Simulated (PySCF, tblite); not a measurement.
# C₇H₆Se₂, a complex of two parts: infrared bands, NMR shifts, interaction energy and core binding energies

Aim: the infrared bands, NMR shifts, interaction energy and core binding energies of `[Se]=C=[Se]` with `c1ccccc1`.

Computed with tblite 0.8.0 and PySCF 2.14.0; each step states its level. No surroundings beyond the atoms listed, unless a continuum is named. Atoms count from 0, parts from 1.

### Step 1. Starting point

15 atoms, charge 0, multiplicity 1; geometry: rigid parts in contact. Parts: 1 = atoms 0–2, `[Se]=C=[Se]`, charge 0; 2 = atoms 3–14, `c1ccccc1`, charge 0.

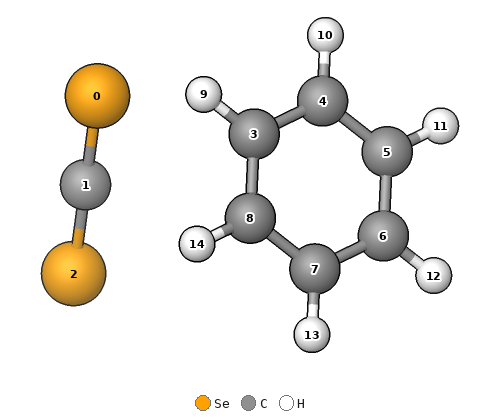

The starting geometry (selenium orange, carbon grey, hydrogen white), atoms numbered.

### Step 2. Bringing the parts together with GFN2-xTB

The job: settings as JSON, then the geometry in Å.

```
{"job": {"kind": "dock", "xc": "GFN2-xTB", "basis": "xTB"}, "charge": 0, "multiplicity": 1, "parts": [{"atoms": "0-2", "charge": 0, "multiplicity": 1}, {"atoms": "3-14", "charge": 0, "multiplicity": 1}]}
Se     1.479629     0.794456     0.088682
C      0.000010    -0.000022     0.000032
Se    -1.479639    -0.794434    -0.088714
C      3.063078    -0.308107    -2.512187
C      2.906157     0.651734    -3.497785
C      2.268801     0.328767    -4.683837
C      1.784147    -0.952958    -4.882280
C      1.939551    -1.912485    -3.896214
C      2.580219    -1.590281    -2.711841
H      3.561646    -0.056821    -1.587054
H      3.281331     1.652682    -3.340766
H      2.149739     1.076987    -5.454354
H      1.284511    -1.204240    -5.806696
H      1.560826    -2.912518    -4.051138
H      2.703345    -2.340186    -1.943882
```

Method: GFN2-xTB search for minima from random contacts, gas phase.

The run is started by

```sh
$ OMP_NUM_THREADS=1 python cluster_run.py task.json out
```

The driver reads the jobs from task.json and runs them one after another.

The program printed:

```text
step      E/eV     max force
  0    -662.50210    0.250
  1    -662.50319    0.171
  2    -662.50494    0.191
  3    -662.50998    0.310
  4    -662.51448    0.285
  5    -662.51828    0.136
  6    -662.51970    0.091
  7    -662.52083    0.105
  8    -662.52206    0.133
  9    -662.52336    0.117
 10    -662.52465    0.082
 11    -662.52583    0.117
 12    -662.52690    0.123
 13    -662.52780    0.087
 14    -662.52844    0.053
 15    -662.52893    0.054
 16    -662.52940    0.062
 17    -662.52977    0.063
 18    -662.53008    0.042
 19    -662.53039    0.041
 20    -662.53076    0.051
 21    -662.53125    0.060
 22    -662.53178    0.057
 23    -662.53218    0.041
 24    -662.53249    0.032
 25    -662.53270    0.031
 26    -662.53279    0.032
 27    -662.53289    0.035
 28    -662.53307    0.038
 29    -662.53329    0.038
 30    -662.53349    0.036
 31    -662.53364    0.036
 32    -662.53380    0.036
 33    -662.53408    0.037
 34    -662.53465    0.074
 35    -662.53570    0.116
 36    -662.53729    0.141
 37    -662.53930    0.127
 38    -662.54210    0.171
 39    -662.54115    0.500
 40    -662.54674    0.253
 41    -662.55235    0.185
 42    -662.55924    0.370
 43    -662.57216    0.403
 44    -662.57949    0.260
 45    -662.58209    0.418
 46    -662.58751    0.476
 47    -662.59144    0.179
 48    -662.59360    0.187
 49    -662.59535    0.175
 50    -662.59669    0.133
 51    -662.59840    0.086
 52    -662.59947    0.050
 53    -662.59981    0.031
 54    -662.59989    0.023
 55    -662.59995    0.019
 56    -662.60002    0.020
 57    -662.60010    0.017
 58    -662.60017    0.019
 59    -662.60022    0.018
 60    -662.60027    0.022
 61    -662.60033    0.020
 62    -662.60040    0.019
 63    -662.60046    0.020
 64    -662.60054    0.021
 65    -662.60064    0.025
 66    -662.60079    0.030
 67    -662.60100    0.041
 68    -662.60134    0.050
 69    -662.60188    0.055
 70    -662.60262    0.063
 71    -662.60338    0.065
 72    -662.60396    0.067
 73    -662.60441    0.060
 74    -662.60483    0.054
 75    -662.60535    0.048
 76    -662.60599    0.091
 77    -662.60682    0.127
 78    -662.60806    0.145
 79    -662.60993    0.131
 80    -662.61231    0.123
 81    -662.61434    0.087
 82    -662.61493    0.101
 83    -662.61546    0.104
 84    -662.61636    0.060
 85    -662.61685    0.051
 86    -662.61821    0.049
 87    -662.61856    0.043
 88    -662.61873    0.026
 89    -662.61881    0.023
 90    -662.61889    0.022
 91    -662.61897    0.017
 92    -662.61900    0.017
 93    -662.61903    0.013

distinct minima (kcal/mol above the one taken): 0.00 2.19 2.58
by PBE0-D3(BJ)/def2-SVP single points: 0.00 0.23 0.78
binding energy -4.472 kcal/mol
```

Along the way:

| step | energy from step 0 (eV) | largest force (eV/Å) |
| --- | --- | --- |
| 0 | 0.0000 | 0.2503 |
| 3 | -0.0079 | 0.3103 |
| 6 | -0.0176 | 0.0914 |
| 9 | -0.0213 | 0.1169 |
| 12 | -0.0248 | 0.1231 |
| 15 | -0.0268 | 0.0539 |
| 18 | -0.0280 | 0.0422 |
| 21 | -0.0291 | 0.0593 |
| 24 | -0.0304 | 0.0312 |
| 27 | -0.0308 | 0.0350 |
| 30 | -0.0314 | 0.0364 |
| 33 | -0.0320 | 0.0369 |
| 36 | -0.0352 | 0.1406 |
| 39 | -0.0390 | 0.5006 |
| 42 | -0.0571 | 0.3704 |
| 45 | -0.0800 | 0.4178 |
| 48 | -0.0915 | 0.1877 |
| 51 | -0.0963 | 0.0857 |
| 54 | -0.0978 | 0.0226 |
| 57 | -0.0980 | 0.0176 |
| 60 | -0.0982 | 0.0215 |
| 63 | -0.0984 | 0.0196 |
| 66 | -0.0987 | 0.0294 |
| 69 | -0.0998 | 0.0554 |
| 72 | -0.1019 | 0.0674 |
| 75 | -0.1033 | 0.0478 |
| 78 | -0.1060 | 0.1456 |
| 81 | -0.1122 | 0.0871 |
| 84 | -0.1143 | 0.0600 |
| 87 | -0.1165 | 0.0439 |
| 90 | -0.1168 | 0.0216 |
| 93 | -0.1169 | 0.0128 |

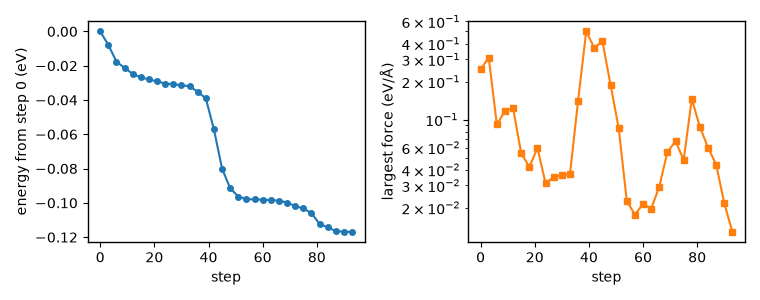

Energy and force, step by step.

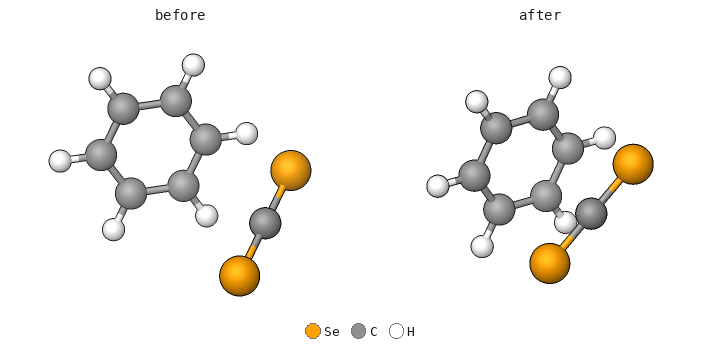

Before and after, at one scale.

Close pairs (by a distance rule), those that changed most:

| bond | before (Å) | after (Å) | change (Å) |
| --- | --- | --- | --- |
| Se0–C1 | 1.682 | 1.680 | -0.002 |
| C1–Se2 | 1.682 | 1.680 | -0.002 |
| C6–C7 | 1.385 | 1.385 | +0.001 |
| C3–C4 | 1.385 | 1.385 | +0.000 |
| C7–C8 | 1.385 | 1.385 | +0.000 |
| C7–H13 | 1.081 | 1.081 | +0.000 |
| C8–H14 | 1.080 | 1.080 | -0.000 |
| C3–C8 | 1.385 | 1.384 | -0.000 |

Contacts between the parts in the structure taken on (a selection, picked against the atoms' radii; other short pairs can be missing):

| atoms | distance (Å) | kind (by distance and angle) | angle (°) |
| --- | --- | --- | --- |
| Se2···C7 | 3.56 | at van der Waals distance | – |

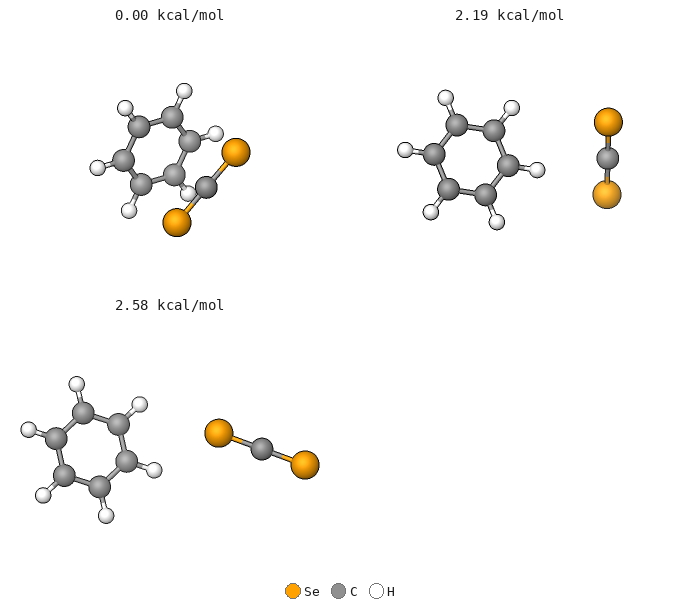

The minima found from 4 starts, with xTB energies counted from the lowest.

### Step 3. Harmonic vibrations: GFN2-xTB

The job: settings as JSON, then the geometry in Å.

```
{"job": {"kind": "ir", "xc": "GFN2-xTB", "basis": "xTB"}, "charge": 0, "multiplicity": 1, "parts": [{"atoms": "0-2", "charge": 0, "multiplicity": 1}, {"atoms": "3-14", "charge": 0, "multiplicity": 1}]}
Se     1.048198     1.413781    -0.385772
C      0.068333     0.188225    -0.985974
Se    -0.927815    -1.032466    -1.569130
C      3.392850    -0.487794    -2.498069
C      2.978674     0.572208    -3.287631
C      1.992136     0.382932    -4.240686
C      1.421418    -0.867907    -4.405478
C      1.836968    -1.928681    -3.617410
C      2.821484    -1.737998    -2.662443
H      4.162212    -0.339648    -1.754062
H      3.427995     1.546400    -3.159014
H      1.668993     1.210053    -4.856535
H      0.652731    -1.016131    -5.150115
H      1.392851    -2.905294    -3.747477
H      3.146321    -2.565105    -2.048237
```

Level: GFN2-xTB harmonic vibrations, gas phase.

The program printed:

```text
mode    cm-1     km/mol
  1     -15.5      0.05
  2       3.6      0.00
  3      31.3      0.02
  4      57.2      0.00
  5      60.7      0.25
  6     240.2      0.14
  7     241.6      0.12
  8     367.6      0.00
  9     368.6      0.00
 10     392.1      0.03
 11     578.7      0.00
 12     578.8      0.00
 13     657.3      0.00
 14     689.9     34.90
 15     878.9      1.77
 16     879.8      0.21
 17     927.6      0.01
 18     928.7      0.05
 19     934.9      0.01
 20     956.7      0.01
 21    1065.7      0.68
 22    1088.8      0.00
 23    1089.6      0.17
 24    1174.9      0.10
 25    1196.5      0.05
 26    1197.4      0.03
 27    1303.0      0.00
 28    1320.9      0.02
 29    1373.9    446.78
 30    1459.0      0.01
 31    1459.4      0.10
 32    1598.4      0.00
 33    1598.9      0.00
 34    3067.5      0.33
 35    3070.2      0.76
 36    3072.2      1.79
 37    3082.2     67.74
 38    3084.1     91.15
 39    3092.0      1.74
```

The strongest bands and the atoms that carry them:

| cm⁻¹ | km/mol | atoms |
| --- | --- | --- |
| 690 | 34.9 | H9 16 %, H10 15 %, H13 15 %, H14 15 % |
| 879 | 1.8 | H12 22 %, H9 21 %, H10 18 %, H13 18 % |
| 1374 | 446.8 | C1 93 % |
| 3072 | 1.8 | H9 29 %, H11 26 %, H14 21 %, H12 14 % |
| 3082 | 67.7 | H10 31 %, H13 21 %, H9 16 %, H12 16 % |
| 3084 | 91.2 | H14 30 %, H11 26 %, H12 23 % |

Strongest bands of the parts alone (cm⁻¹, km/mol): part 1: 243 (0), 243 (0), 1369 (508); part 2: 693 (33), 3084 (127), 3084 (128). Tight-binding stretches of bonds to Ge, As and heavier atoms can be hundreds of cm⁻¹ off.

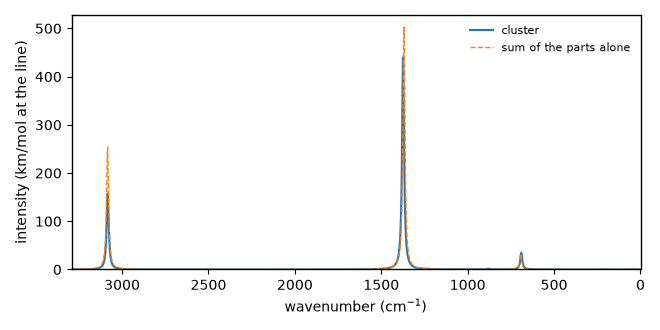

Infrared spectrum, unscaled, lines 14 cm⁻¹ wide, with the parts alone dashed.

On forming the cluster at 298.15 K and 1 atm (harmonic, kcal/mol): zero-point energy +0.16, all enthalpy terms beyond the electronic energy +0.26, −TΔS +8.18. 1 imaginary mode is left out of these sums, so they are rough.

### Step 4. NMR shieldings: PBE0/pcSseg-1

The job, as its differences from that of step 3:

```diff
@@ -1,2 +1,2 @@
-{"job": {"kind": "ir", "xc": "GFN2-xTB", "basis": "xTB"}, "charge": 0, "multiplicity": 1, "parts": [{"atoms": "0-2", "charge": 0, "multiplicity": 1}, {"atoms": "3-14", "charge": 0, "multiplicity": 1}]}
+{"job": {"kind": "nmr", "xc": "PBE0", "basis": "pcSseg-1"}, "charge": 0, "multiplicity": 1, "parts": [{"atoms": "0-2", "charge": 0, "multiplicity": 1}, {"atoms": "3-14", "charge": 0, "multiplicity": 1}]}
 Se     1.048198     1.413781    -0.385772
```

Level: GIAO PBE0/pcSseg-1 NMR shielding, non-relativistic, gas phase.

The program printed:

```text
coarse grid: 65760 points
cycle   1  E = -5071.9435926063  dE = -5.513e-01  |g| = 9.780e-01  |ddm| = 4.190e+00
cycle   2  E = -5071.9450830366  dE = -1.490e-03  |g| = 6.356e-01  |ddm| = 9.362e-01
cycle   3  E = -5071.9846657913  dE = -3.958e-02  |g| = 2.205e-01  |ddm| = 5.555e-01
cycle   4  E = -5071.9925350361  dE = -7.869e-03  |g| = 1.513e-01  |ddm| = 2.675e-01
cycle   5  E = -5071.9980739787  dE = -5.539e-03  |g| = 1.311e-02  |ddm| = 1.180e-01
cycle   6  E = -5071.9981112194  dE = -3.724e-05  |g| = 3.494e-03  |ddm| = 1.442e-02
cycle   7  E = -5071.9981118147  dE = -5.954e-07  |g| = 2.804e-03  |ddm| = 6.830e-03
final grid: 136840 points
cycle   8  E = -5071.9981167433  dE =  1.645e-05  |g| = 7.437e-03  |ddm| = 1.314e-02
cycle   9  E = -5071.9979990313  dE =  1.177e-04  |g| = 1.984e-02  |ddm| = 3.466e-02
cycle  10  E = -5071.9981359494  dE = -1.369e-04  |g| = 2.174e-04  |ddm| = 2.527e-02
cycle  11  E = -5071.9981359615  dE = -1.210e-08  |g| = 4.637e-05  |ddm| = 2.337e-04
cycle  12  E = -5071.9981359619  dE = -4.802e-10  |g| = 1.993e-05  |ddm| = 5.289e-05
converged SCF energy = -5071.9981359619

GIAO shielding tensors (ppm)
atom      isotropic    diamagn.    paramagn.     s11        s22        s33       span
  0 Se    1472.183    3002.401   -1530.218    715.805    820.415   2880.328   2164.523
  1 C      -58.065     279.109    -337.174   -236.688   -232.538    295.030    531.718
  2 Se    1485.299    3002.491   -1517.191    695.122    820.570   2940.205   2245.082
  3 C       50.260     252.423    -202.164    -61.915     31.884    180.810    242.725
  4 C       47.110     252.662    -205.552    -63.140     23.545    180.924    244.064
  5 C       51.904     251.414    -199.510    -61.177     36.331    180.558    241.735
  6 C       51.042     252.151    -201.109    -61.323     33.677    180.773    242.096
  7 C       48.327     252.967    -204.640    -63.105     27.194    180.890    243.995
  8 C       51.672     251.767    -200.095    -61.739     36.040    180.714    242.454
  9 H       23.925      31.319      -7.394     21.608     23.648     26.518      4.910
 10 H       24.211      30.475      -6.263     21.758     23.847     27.029      5.271
 11 H       23.733      28.834      -5.101     21.182     23.737     26.282      5.100
 12 H       23.976      29.226      -5.250     21.488     23.878     26.561      5.073
 13 H       24.201      30.599      -6.398     21.649     23.983     26.972      5.323
 14 H       23.732      31.103      -7.371     21.213     23.688     26.295      5.082

== part 1 alone, relaxed ==
coarse grid: 19848 points
cycle   1  E = -4840.0402085286  dE = -1.595e+00  |g| = 9.225e-01  |ddm| = 2.472e+00
cycle   2  E = -4840.0362013776  dE =  4.007e-03  |g| = 5.525e-01  |ddm| = 4.229e-01
cycle   3  E = -4840.0426031373  dE = -6.402e-03  |g| = 2.779e-01  |ddm| = 4.318e-01
cycle   4  E = -4840.0615503389  dE = -1.895e-02  |g| = 1.194e-01  |ddm| = 2.915e-01
cycle   5  E = -4840.0645652219  dE = -3.015e-03  |g| = 5.128e-03  |ddm| = 8.071e-02
cycle   6  E = -4840.0645723518  dE = -7.130e-06  |g| = 7.839e-04  |ddm| = 6.280e-03
final grid: 37360 points
cycle   7  E = -4840.0645515459  dE =  2.106e-07  |g| = 1.252e-03  |ddm| = 1.515e-03
cycle   8  E = -4840.0645498615  dE =  1.684e-06  |g| = 2.842e-03  |ddm| = 2.895e-03
cycle   9  E = -4840.0645518939  dE = -2.032e-06  |g| = 2.049e-04  |ddm| = 2.170e-03
cycle  10  E = -4840.0645519035  dE = -9.544e-09  |g| = 1.842e-05  |ddm| = 1.715e-04
cycle  11  E = -4840.0645519035  dE = -4.729e-11  |g| = 4.104e-07  |ddm| = 1.504e-05
converged SCF energy = -4840.0645519035

GIAO shielding tensors (ppm)
atom      isotropic    diamagn.    paramagn.     s11        s22        s33       span
  0 Se    1533.131    2996.724   -1463.593    795.403    795.433   3008.556   2213.153
  1 C      -60.064     273.450    -333.513   -239.112   -239.104    298.024    537.136
  2 Se    1533.130    2996.724   -1463.594    795.402    795.432   3008.556   2213.154

== part 2 alone, relaxed ==
coarse grid: 10240 points
cycle   1  E = -231.8685609565  dE =  1.010e+00  |g| = 3.278e-01  |ddm| = 3.328e+00
cycle   2  E = -231.8694531692  dE = -8.922e-04  |g| = 3.417e-01  |ddm| = 8.346e-01
cycle   3  E = -231.9001531130  dE = -3.070e-02  |g| = 1.654e-02  |ddm| = 3.402e-01
cycle   4  E = -231.9002048786  dE = -5.177e-05  |g| = 4.425e-03  |ddm| = 2.247e-02
cycle   5  E = -231.9002092214  dE = -4.343e-06  |g| = 2.212e-04  |ddm| = 4.712e-03
final grid: 99480 points
cycle   6  E = -231.9354472231  dE = -2.382e-05  |g| = 6.597e-03  |ddm| = 4.061e-02
cycle   7  E = -231.9354463536  dE =  8.695e-07  |g| = 7.002e-03  |ddm| = 1.413e-02
cycle   8  E = -231.9354591236  dE = -1.277e-05  |g| = 3.139e-04  |ddm| = 6.827e-03
cycle   9  E = -231.9354591356  dE = -1.196e-08  |g| = 2.045e-04  |ddm| = 4.306e-04
cycle  10  E = -231.9354591472  dE = -1.165e-08  |g| = 3.641e-05  |ddm| = 2.228e-04
cycle  11  E = -231.9354591476  dE = -3.348e-10  |g| = 1.084e-05  |ddm| = 3.974e-05
converged SCF energy = -231.9354591476

GIAO shielding tensors (ppm)
atom      isotropic    diamagn.    paramagn.     s11        s22        s33       span
  0 C       52.997     253.031    -200.035    -59.292     39.291    178.990    238.282
  1 C       52.990     253.027    -200.037    -59.262     39.208    179.025    238.287
  2 C       53.001     253.029    -200.029    -59.272     39.284    178.989    238.261
  3 C       52.989     253.033    -200.045    -59.282     39.230    179.018    238.300
  4 C       52.986     253.036    -200.050    -59.331     39.305    178.984    238.315
  5 C       52.993     253.036    -200.042    -59.283     39.244    179.020    238.303
  6 H       24.056      30.597      -6.541     20.832     24.290     27.046      6.214
  7 H       24.059      30.599      -6.539     20.834     24.294     27.050      6.216
  8 H       24.055      30.594      -6.539     20.830     24.292     27.044      6.214
  9 H       24.059      30.600      -6.541     20.834     24.293     27.051      6.217
 10 H       24.057      30.601      -6.544     20.832     24.289     27.048      6.216
 11 H       24.060      30.602      -6.542     20.834     24.294     27.052      6.218
```

It took 66 s on 1 thread of Intel Xeon 6975P-C, shared host; peak memory 1.1 GiB.

The references, computed at this level on geometries of the same kind, shield at (ppm): $^{1}$H TMS 31.72, $^{13}$C TMS 186.9, $^{77}$Se Me2Se 1758. Their shielding less the atom's gives the shift. The references are single molecules in the gas phase.

| atoms | environment | σ (ppm) | δ (ppm) |
| --- | --- | --- | --- |
| C1 | carbon bonded to 2 Se | -58.1 | 245.0 |
| C4 | carbon bonded to 2 C, H | 47.1 | 139.8 |
| C7 | carbon bonded to 2 C, H | 48.3 | 138.6 |
| C3 | carbon bonded to 2 C, H | 50.3 | 136.7 |
| C6 | carbon bonded to 2 C, H | 51.0 | 135.9 |
| C8 | carbon bonded to 2 C, H | 51.7 | 135.3 |
| C5 | carbon bonded to 2 C, H | 51.9 | 135.0 |
| H14 | hydrogen on a carbon bonded to 2 C | 23.73 | 7.98 |
| H11 | hydrogen on a carbon bonded to 2 C | 23.73 | 7.98 |
| H9 | hydrogen on a carbon bonded to 2 C | 23.92 | 7.79 |
| H12 | hydrogen on a carbon bonded to 2 C | 23.98 | 7.74 |
| H13 | hydrogen on a carbon bonded to 2 C | 24.20 | 7.52 |
| H10 | hydrogen on a carbon bonded to 2 C | 24.21 | 7.51 |
| Se0 | selenium bonded to C | 1472 | 286 |
| Se2 | selenium bonded to C | 1485 | 273 |

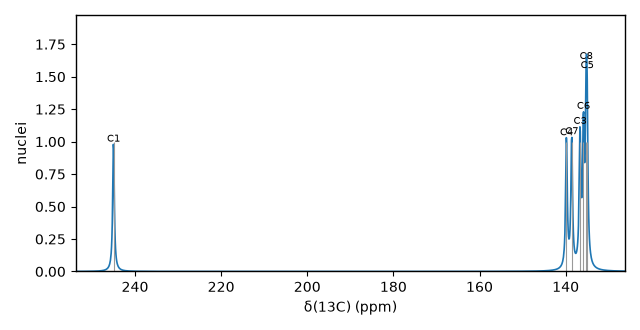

$^{13}$C lines at the computed shifts, without couplings. Lines are broadened to a width of 0.44 ppm (Lorentzian).

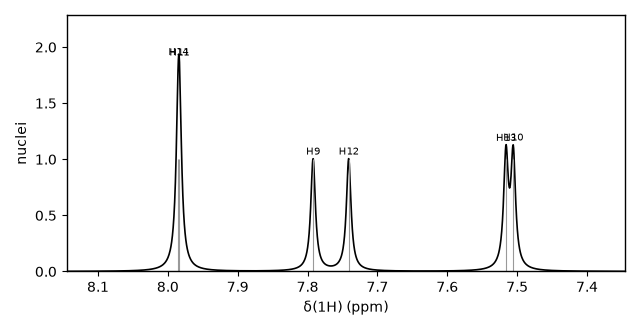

$^{1}$H lines at the computed shifts, without couplings. Lines are broadened to a width of 0.01 ppm (Lorentzian).

The run also stored atomic charges by several schemes (e):

| atoms | Mulliken | IAO | Hirshfeld | ESP fit |
| --- | --- | --- | --- | --- |
| Se0 | 0.12 | 0.18 | 0.04 | 0.15 |
| C1 | -0.24 | -0.35 | -0.05 | -0.30 |
| Se2 | 0.13 | 0.18 | 0.04 | 0.15 |
| C3 | -0.09 | -0.15 | -0.05 | -0.12 |
| C4 | -0.09 | -0.15 | -0.05 | -0.16 |
| C5 | -0.08 | -0.15 | -0.05 | -0.15 |
| C6 | -0.09 | -0.15 | -0.05 | -0.09 |
| C7 | -0.09 | -0.15 | -0.05 | -0.19 |
| C8 | -0.08 | -0.15 | -0.05 | -0.11 |

IAO charges:

Se0 0.18; C1 -0.35; Se2 0.18; C3 -0.15; C4 -0.15; C5 -0.15; C6 -0.15; C7 -0.15; C8 -0.15; H9 0.15; H10 0.15; H11 0.15; H12 0.15; H13 0.15; H14 0.15

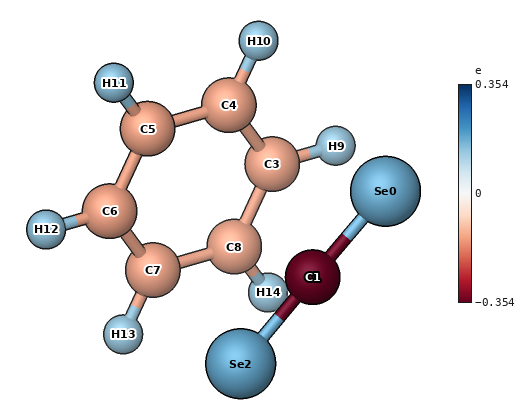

IAO charges, as colours on the atoms.

Mayer bond orders: Se0–C1 1.81, C1–Se2 1.81, C3–C4 1.43, C4–C5 1.44, C5–C6 1.44, C6–C7 1.44, C7–C8 1.44, C8–C3 1.44.

Ring of atoms C3, C4, C5, C6, C7, C8: NICS(0) -7.7, NICS(1) -10.6, NICS(1)zz -32.7 ppm (means of both faces).

Against the parts alone, each relaxed by itself:

| atom | σ alone (ppm) | σ in the cluster | shift on binding (ppm) |
| --- | --- | --- | --- |
| Se0 | 1533.13 | 1472.18 | +60.95 |
| Se2 | 1533.13 | 1485.30 | +47.83 |
| C4 | 52.99 | 47.11 | +5.88 |
| C7 | 52.99 | 48.33 | +4.66 |
| C3 | 53.00 | 50.26 | +2.74 |
| H14 | 24.06 | 23.73 | +0.33 |
| H11 | 24.06 | 23.73 | +0.32 |
| H10 | 24.06 | 24.21 | -0.15 |
| H13 | 24.06 | 24.20 | -0.14 |

(Part 1 of 4 ends here.)
